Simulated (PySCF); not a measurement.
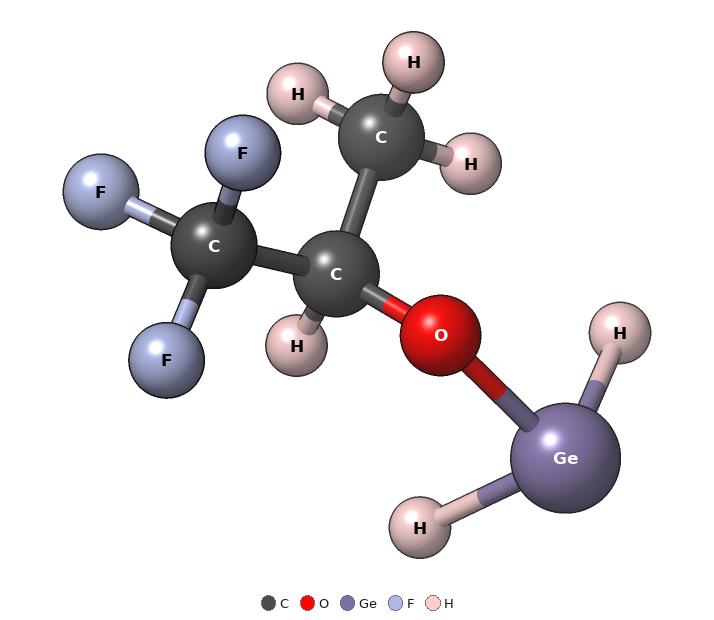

Charge −1, singlet. The geometry was computed by an optimisation with GFN2-xTB. No frequency run is at hand to confirm it as a minimum. Properties computed with ωB97X-D/def2-SVPD, gas phase (PySCF 2.14.0).

Estimate the mean static polarisability.

Answer. 102.9 bohr³.

What is the HOMO energy (Kohn–Sham orbital)?

Answer. −3.16 eV.

The geometry is semi-empirical. Around Ge such bond lengths and angles can be off by a tenth of an ångström or more and by several degrees, and values that hang on the shape move with them.

Cost: the TDDFT wB97X-D/def2-SVPD run behind this (14 atoms in its input) needed 39 s (wall time) on one thread (processor not recorded).
